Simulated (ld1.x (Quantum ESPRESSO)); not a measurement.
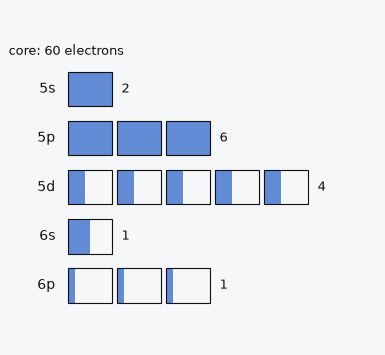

The valence shells of the reference configuration: a box for each of the 2l + 1 orbitals, shaded by the share of the shell that is filled, with the electron count at the right.

## W: pseudopotential generation (part 1 of 2)

- system: tungsten (W, Z = 74), core [Kr] 4d10 4f14, reference valence 5s2 5p6 5d4 6s1 6p1, valence charge 14.
- method: TM potential, PBE, scalar-relativistic, made with ld1.x (Quantum ESPRESSO) 7.5

### Input
```
 &input
   title='W', zed=74., rel=1, dft='PBE', iswitch=3,
   config='[Xe] 4f14 5d4 6s1 6p1',
   nld=3, rlderiv=1.85, eminld=-8.0, emaxld=5.0, deld=0.04
 /
 &inputp
   pseudotype=2, tm=.true., lloc=1,
   nlcc=.false.,
   file_pseudopw='W.UPF', file_wfcaegen='ae.wfc', file_wfcncgen='nc.wfc', file_beta='beta', file_chi='chi'
 /
3
5S  1  0   2.00   0.00  1.65  1.65  0.0
5D  3  2   4.00   0.00  1.70  1.70  0.0
5P  2  1   6.00   0.00  1.40  1.40  0.0
 &test
   configts(1)='5s2 5p6 5d4 6s1 6p1'
 /
```

### Input of the test run
```
 &input
   title='W', zed=74., rel=1, dft='PBE', iswitch=2,
   config='[Xe] 4f14 5d4 6s1 6p1'
 /
 &test
   file_pseudo='W.UPF', nconf=8,
   configts(1)='5s2 5p6 5d4 6s1 6p1',
   configts(2)='5s2 5p6 5d4 6s2 6p0',
   configts(3)='5s2 5p6 5d4 6s1 6p0',
   configts(4)='5s2 5p6 5d4 6s0 6p0',
   configts(5)='5s2 5p6 5d4 6s0 6p1',
   configts(6)='5s2 5p6 5d4 6s1.5 6p0',
   configts(7)='5s2 5p6 5d5 6s0 6p0',
   configts(8)='5s2 5p6 5d3 6s0 6p0'
 /
```

Launched with:
```bash
ld1.x < W.in > W.out
```

### The program's output
```
     Program LD1 v.7.5
     --------------------------- All-electron run ----------------------------

     W
     scalar relativistic calculation

     atomic number is 74.00
     dft =PBE   lsd =0 sic =0 latt =0  beta=0.20 tr2=1.0E-14
     Exchange-correlation= PBE
                           (   1   4   3   4   0   0   0)
     mesh =1273 r(mesh) =  99.08072 a.u. xmin = -7.00 dx = 0.01250
     1 Ry =  13.60569312 eV, c = 137.03599908

     n l     nl                  e(Ry)          e(Ha)          e(eV)
     1 0     1S 1( 2.00)     -5108.1516     -2554.0758    -69499.9426
     2 0     2S 1( 2.00)      -881.7422      -440.8711    -11996.7132
     2 1     2P 1( 6.00)      -771.0546      -385.5273    -10490.7320
     3 0     3S 1( 2.00)      -203.1621      -101.5810     -2764.1609
     3 1     3P 1( 6.00)      -170.3892       -85.1946     -2318.2628
     4 0     4S 1( 2.00)       -42.0059       -21.0030      -571.5194
     4 1     4P 1( 6.00)       -31.2580       -15.6290      -425.2867
     3 2     3D 1(10.00)      -132.7223       -66.3611     -1805.7786
     5 0     5S 1( 2.00)        -5.9298        -2.9649       -80.6796
     5 1     5P 1( 6.00)        -3.2937        -1.6468       -44.8128
     4 2     4D 1(10.00)       -17.6420        -8.8210      -240.0310
     4 3     4F 1(14.00)        -2.5583        -1.2791       -34.8070
     5 2     5D 1( 4.00)        -0.4335        -0.2168        -5.8981
     6 0     6S 1( 1.00)        -0.4966        -0.2483        -6.7571
     6 1     6P 1( 1.00)        -0.1555        -0.0778        -2.1160

     final scf error:  7.5E-15 reached in  30 iterations

     Etot =  -32284.705784 Ry,  -16142.352892 Ha, -439255.799470 eV

     Ekin =   35580.166621 Ry,   17790.083311 Ha,  484092.828312 eV
     Encl =  -79823.493578 Ry,  -39911.746789 Ha,-1086053.957629 eV
     Eh   =   12603.875750 Ry,    6301.937875 Ha,  171484.465610 eV
     Exc  =    -645.254577 Ry,    -322.627289 Ha,   -8779.135763 eV

     normalization and overlap integrals

     s(1S/1S) =  1.000000  <r> =   0.0183  <r2> =    0.0005  r(max) =   0.0115
     s(2S/2S) =  1.000000  <r> =   0.0776  <r2> =    0.0071  r(max) =   0.0653
     s(2P/2P) =  1.000000  <r> =   0.0694  <r2> =    0.0059  r(max) =   0.0541
     s(3S/3S) =  1.000000  <r> =   0.2010  <r2> =    0.0462  r(max) =   0.1842
     s(3P/3P) =  1.000000  <r> =   0.2013  <r2> =    0.0470  r(max) =   0.1842
     s(4S/4S) =  1.000000  <r> =   0.4495  <r2> =    0.2281  r(max) =   0.4204
     s(4P/4P) =  1.000000  <r> =   0.4780  <r2> =    0.2599  r(max) =   0.4419
     s(3D/3D) =  1.000000  <r> =   0.1824  <r2> =    0.0390  r(max) =   0.1490
     s(5S/5S) =  1.000000  <r> =   1.0671  <r2> =    1.2796  r(max) =   0.9593
     s(5P/5P) =  1.000000  <r> =   1.2487  <r2> =    1.7688  r(max) =   1.0870
     s(4D/4D) =  1.000000  <r> =   0.5113  <r2> =    0.3030  r(max) =   0.4531
     s(4F/4F) =  1.000000  <r> =   0.6078  <r2> =    0.4644  r(max) =   0.4310
     s(5D/5D) =  1.000000  <r> =   2.0203  <r2> =    4.9576  r(max) =   1.4858
     s(6S/6S) =  1.000000  <r> =   3.1065  <r2> =   11.0004  r(max) =   2.6076
     s(6P/6P) =  1.000000  <r> =   4.5669  <r2> =   24.3404  r(max) =   3.6090

     ------------------------ End of All-electron run ------------------------

     --------------------- Generating NC pseudopotential ---------------------

      Generating local pot.: lloc=1, matching radius rcloc =   1.4000

      Wfc   5S  rcut= 1.642  Using Troullier-Martins method

      Wfc   5D  rcut= 1.684  Using Troullier-Martins method

     ------------------- End of pseudopotential generation -------------------

     --------------------------- All-electron run ----------------------------

     W
     scalar relativistic calculation

     atomic number is 74.00
     dft =PBE   lsd =0 sic =0 latt =0  beta=0.20 tr2=1.0E-14
     Exchange-correlation= PBE
                           (   1   4   3   4   0   0   0)
     mesh =1273 r(mesh) =  99.08072 a.u. xmin = -7.00 dx = 0.01250
     1 Ry =  13.60569312 eV, c = 137.03599908

     n l     nl                  e(Ry)          e(Ha)          e(eV)
     1 0     1S 1( 2.00)     -5108.1516     -2554.0758    -69499.9426
     2 0     2S 1( 2.00)      -881.7422      -440.8711    -11996.7132
     2 1     2P 1( 6.00)      -771.0546      -385.5273    -10490.7320
     3 0     3S 1( 2.00)      -203.1621      -101.5810     -2764.1609
     3 1     3P 1( 6.00)      -170.3892       -85.1946     -2318.2628
     4 0     4S 1( 2.00)       -42.0059       -21.0030      -571.5194
     4 1     4P 1( 6.00)       -31.2580       -15.6290      -425.2867
     3 2     3D 1(10.00)      -132.7223       -66.3611     -1805.7786
     5 0     5S 1( 2.00)        -5.9298        -2.9649       -80.6796
     5 1     5P 1( 6.00)        -3.2937        -1.6468       -44.8128
     4 2     4D 1(10.00)       -17.6420        -8.8210      -240.0310
     4 3     4F 1(14.00)        -2.5583        -1.2791       -34.8070
     5 2     5D 1( 4.00)        -0.4335        -0.2168        -5.8981
     6 0     6S 1( 1.00)        -0.4966        -0.2483        -6.7571
     6 1     6P 1( 1.00)        -0.1555        -0.0778        -2.1160

     final scf error:  7.5E-15 reached in  30 iterations

     Etot =  -32284.705784 Ry,  -16142.352892 Ha, -439255.799470 eV

     Ekin =   35580.166621 Ry,   17790.083311 Ha,  484092.828312 eV
     Encl =  -79823.493578 Ry,  -39911.746789 Ha,-1086053.957629 eV
     Eh   =   12603.875750 Ry,    6301.937875 Ha,  171484.465610 eV
     Exc  =    -645.254577 Ry,    -322.627289 Ha,   -8779.135763 eV

     normalization and overlap integrals

     s(1S/1S) =  1.000000  <r> =   0.0183  <r2> =    0.0005  r(max) =   0.0115
     s(2S/2S) =  1.000000  <r> =   0.0776  <r2> =    0.0071  r(max) =   0.0653
     s(2P/2P) =  1.000000  <r> =   0.0694  <r2> =    0.0059  r(max) =   0.0541
     s(3S/3S) =  1.000000  <r> =   0.2010  <r2> =    0.0462  r(max) =   0.1842
     s(3P/3P) =  1.000000  <r> =   0.2013  <r2> =    0.0470  r(max) =   0.1842
     s(4S/4S) =  1.000000  <r> =   0.4495  <r2> =    0.2281  r(max) =   0.4204
     s(4P/4P) =  1.000000  <r> =   0.4780  <r2> =    0.2599  r(max) =   0.4419
     s(3D/3D) =  1.000000  <r> =   0.1824  <r2> =    0.0390  r(max) =   0.1490
     s(5S/5S) =  1.000000  <r> =   1.0671  <r2> =    1.2796  r(max) =   0.9593
     s(5P/5P) =  1.000000  <r> =   1.2487  <r2> =    1.7688  r(max) =   1.0870
     s(4D/4D) =  1.000000  <r> =   0.5113  <r2> =    0.3030  r(max) =   0.4531
     s(4F/4F) =  1.000000  <r> =   0.6078  <r2> =    0.4644  r(max) =   0.4310
     s(5D/5D) =  1.000000  <r> =   2.0203  <r2> =    4.9576  r(max) =   1.4858
     s(6S/6S) =  1.000000  <r> =   3.1065  <r2> =   11.0004  r(max) =   2.6076
     s(6P/6P) =  1.000000  <r> =   4.5669  <r2> =   24.3404  r(max) =   3.6090

     ------------------------ End of All-electron run ------------------------

     Computing logarithmic derivative in   1.84911
     Computing logarithmic derivative in   1.84911
     Computing the partial wave expansion
     R is outside the sphere for l=    0 j= 0.00
       no projector for channel:   1
     R is outside the sphere for l=    2 j= 0.00

     ---------------------- Testing the pseudopotential ----------------------

     W
     scalar relativistic calculation

     atomic number is 74.00   valence charge is 14.00
     dft =PBE   lsd =0 sic =0 latt =0  beta=0.20 tr2=1.0E-14
     mesh =1273 r(mesh) =  99.08072 xmin = -7.00 dx = 0.01250

     n l     nl             e AE (Ry)        e PS (Ry)    De AE-PS (Ry)
     1 0     5S   1( 2.00)       -5.92984       -5.92984       -0.00000
     2 1     5P   1( 6.00)       -3.29368       -3.29371        0.00003
     3 2     5D   1( 4.00)       -0.43350       -0.43350       -0.00000
     2 0     6S   1( 1.00)       -0.49664       -0.56187        0.06523  !
     3 1     6P   1( 1.00)       -0.15553       -0.15749        0.00197

     eps = 2.4E-15  iter = 12

     Etot =  -32284.705784 Ry,  -16142.352892 Ha, -439255.799470 eV
     Etotps =  -136.200253 Ry,     -68.100127 Ha,   -1853.098849 eV

     Ekin =      40.446094 Ry,      20.223047 Ha,     550.297146 eV
     Encl =    -268.381198 Ry,    -134.190599 Ha,   -3651.512222 eV
     Ehrt =     106.485313 Ry,      53.242656 Ha,    1448.806489 eV
     Ecxc =     -14.547969 Ry,      -7.273985 Ha,    -197.935205 eV
     Epseu=      -0.202493 Ry,      -0.101246 Ha,      -2.755056 eV

     ---------------------- End of pseudopotential test ----------------------
```

### Output of the test run (extracts)
```
     ---------------------- Testing the pseudopotential ----------------------

     W
     scalar relativistic calculation

     atomic number is 74.00   valence charge is 14.00
     dft =PBE   lsd =0 sic =0 latt =0  beta=0.20 tr2=1.0E-14
     mesh =1273 r(mesh) =  99.08072 xmin = -7.00 dx = 0.01250

     n l     nl             e AE (Ry)        e PS (Ry)    De AE-PS (Ry)
     1 0     5S   1( 2.00)       -5.92984       -5.92984       -0.00000
     2 1     5P   1( 6.00)       -3.29368       -3.29371        0.00003
     3 2     5D   1( 4.00)       -0.43350       -0.43350       -0.00000
     2 0     6S   1( 1.00)       -0.49664       -0.56187        0.06523  !
     3 1     6P   1( 1.00)       -0.15553       -0.15749        0.00197

     eps = 2.3E-15  iter = 13

     Etot =  -32284.705785 Ry,  -16142.352892 Ha, -439255.799470 eV
     Etotps =  -136.200254 Ry,     -68.100127 Ha,   -1853.098862 eV

     Ekin =      40.446093 Ry,      20.223047 Ha,     550.297136 eV
     Encl =    -268.381199 Ry,    -134.190599 Ha,   -3651.512231 eV
     Ehrt =     106.485313 Ry,      53.242657 Ha,    1448.806495 eV
     Ecxc =     -14.547969 Ry,      -7.273985 Ha,    -197.935206 eV
     Epseu=      -0.202493 Ry,      -0.101246 Ha,      -2.755056 eV

     ---------------------- End of pseudopotential test ----------------------

     ---------------------- Testing the pseudopotential ----------------------

     W
     scalar relativistic calculation

     atomic number is 74.00   valence charge is 14.00
     dft =PBE   lsd =0 sic =0 latt =0  beta=0.20 tr2=1.0E-14
     mesh =1273 r(mesh) =  99.08072 xmin = -7.00 dx = 0.01250

     n l     nl             e AE (Ry)        e PS (Ry)    De AE-PS (Ry)
     1 0     5S   1( 2.00)       -5.81173       -5.78233       -0.02940  !
     2 1     5P   1( 6.00)       -3.17526       -3.14937       -0.02589  !
     3 2     5D   1( 4.00)       -0.32927       -0.31224       -0.01703  !
     2 0     6S   1( 2.00)       -0.41988       -0.46897        0.04910  !
     3 1     6P   1( 0.00)       -0.10005       -0.09526       -0.00479

     eps = 3.9E-15  iter = 16

     Etot =  -32285.036163 Ry,  -16142.518081 Ha, -439260.294495 eV
     Etotps =  -136.589223 Ry,     -68.294612 Ha,   -1858.391053 eV
     dEtot_ae =      -0.330378 Ry
     dEtot_ps =      -0.388969 Ry,   Delta E=       0.058591 Ry

     Ekin =      40.201324 Ry,      20.100662 Ha,     546.966878 eV
     Encl =    -270.227019 Ry,    -135.113509 Ha,   -3676.625893 eV
     Ehrt =     108.351186 Ry,      54.175593 Ha,    1474.192988 eV
     Ecxc =     -14.685331 Ry,      -7.342666 Ha,    -199.804112 eV
     Epseu=      -0.229383 Ry,      -0.114691 Ha,      -3.120913 eV

     ---------------------- End of pseudopotential test ----------------------

     ---------------------- Testing the pseudopotential ----------------------

     W
     scalar relativistic calculation

     atomic number is 74.00   valence charge is 14.00
     dft =PBE   lsd =0 sic =0 latt =0  beta=0.20 tr2=1.0E-14
     mesh =1273 r(mesh) =  99.08072 xmin = -7.00 dx = 0.01250

     n l     nl             e AE (Ry)        e PS (Ry)    De AE-PS (Ry)
     1 0     5S   1( 2.00)       -6.36222       -6.36556        0.00334
     2 1     5P   1( 6.00)       -3.72754       -3.73096        0.00343
     3 2     5D   1( 4.00)       -0.86192       -0.86526        0.00334
     2 0     6S   1( 1.00)       -0.89530       -0.97052        0.07522  !
     3 1     6P   1( 0.00)       -0.50053       -0.50461        0.00409

     eps = 7.4E-15  iter = 14

     Etot =  -32284.383265 Ry,  -16142.191633 Ha, -439251.411371 eV
     Etotps =  -135.874492 Ry,     -67.937246 Ha,   -1848.666640 eV
     dEtot_ae =       0.322519 Ry
     dEtot_ps =       0.325762 Ry,   Delta E=      -0.003243 Ry

     Ekin =      40.306255 Ry,      20.153128 Ha,     548.394540 eV
     Encl =    -262.299705 Ry,    -131.149852 Ha,   -3568.769290 eV
     Ehrt =     100.612675 Ry,      50.306337 Ha,    1368.905175 eV
     Ecxc =     -14.305203 Ry,      -7.152601 Ha,    -194.632196 eV
     Epseu=      -0.188514 Ry,      -0.094257 Ha,      -2.564869 eV

     ---------------------- End of pseudopotential test ----------------------

     ---------------------- Testing the pseudopotential ----------------------

     W
     scalar relativistic calculation

     atomic number is 74.00   valence charge is 14.00
     dft =PBE   lsd =0 sic =0 latt =0  beta=0.20 tr2=1.0E-14
     mesh =1273 r(mesh) =  99.08072 xmin = -7.00 dx = 0.01250

     n l     nl             e AE (Ry)        e PS (Ry)    De AE-PS (Ry)
     1 0     5S   1( 2.00)       -6.99354       -7.04102        0.04747  !
     2 1     5P   1( 6.00)       -4.35840       -4.40075        0.04234  !
     3 2     5D   1( 4.00)       -1.46122       -1.49146        0.03024  !
     2 0     6S   1( 0.00)       -1.41739       -1.52597        0.10858  !
     3 1     6P   1( 0.00)       -0.95514       -0.97394        0.01881  !

     eps = 9.3E-16  iter = 14

     Etot =  -32283.230847 Ry,  -16141.615423 Ha, -439235.731921 eV
     Etotps =  -134.630417 Ry,     -67.315209 Ha,   -1831.740142 eV
     dEtot_ae =       1.474938 Ry
     dEtot_ps =       1.569837 Ry,   Delta E=      -0.094899 Ry

     Ekin =      40.188613 Ry,      20.094306 Ha,     546.793935 eV
     Encl =    -253.121623 Ry,    -126.560811 Ha,   -3443.895121 eV
     Ehrt =      92.329708 Ry,      46.164854 Ha,    1256.209674 eV
     Ecxc =     -13.884023 Ry,      -6.942011 Ha,    -188.901753 eV
     Epseu=      -0.143093 Ry,      -0.071546 Ha,      -1.946877 eV

     ---------------------- End of pseudopotential test ----------------------
```

(Continued in part 2.) Outcome of the run: generated; the pseudo-atom misses its reference levels by up to 0.89 eV (6s, which has no pseudo-wave of its own).

Timing: the calculation behind this took 1.9 s of wall time on one thread (processor not recorded).
